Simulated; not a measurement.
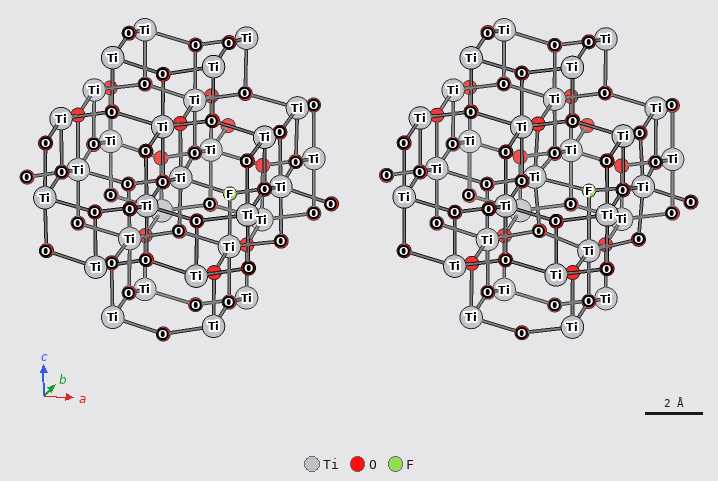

Two geometries of a defect cell of composition Ti36O71F (cell charge −1), drawn at one scale. One is the start of a relaxation, the other its converged end. Style: ball-and-stick. Shown: the atoms within 5.8 Å of the atom that moves most (axes of the cell of the calculation (origin shifted)), slightly off an axis.

Level of theory: DFT, PBEsol, PAW, plane waves. Set-up: plane-wave cutoff 420 eV; k-point mesh 1 × 1 × 1; mesh shifted by (0.25, 0.25, 0.25); no spin polarisation; atoms relaxed in a fixed cell; force threshold 0.03 eV/Å; at most 80 steps.

Which one is relaxed?

The right one is the relaxed one. The atom that moves furthest is a Ti atom (0.19 Å along −a). By element the largest moves are Ti 0.19 Å, F 0.11 Å, O 0.09 Å. The lattice vectors keep their values. Some distances before and after: F–Ti 1.929 → 2.216 Å, Ti–Ti 2.980 → 3.242 Å, Ti–Ti 3.020 → 3.247 Å, O–Ti 2.061 → 1.858 Å. Bond angles that change, for instance: Ti–O–Ti 98.8° → 112.8°, O–Ti–O 158.1° → 144.5°, O–Ti–O 152.7° → 163.1°. After 5 geometry steps the energy has fallen by 2.547 eV per cell of the calculation. Largest force component: 5.3 eV/Å at the start, 0.0081 eV/Å at the end.

Limits of the set-up: the cell is charged, on a uniform background, and energies carry no finite-size correction.

Cost: the PBEsol relaxation behind this (108 atoms in its input) took 16 s of wall time on one NVIDIA GB300 GPU, with 8 threads of Arm Neoverse V2. Launch command: `dft run in.yaml --threads 8 --pin off --max-ram 118750MiB --runs-dir r --events-out ev --progress --plain --backend cuda --devices 0,`. The host was shared, so the time is rough. The program was a development build.
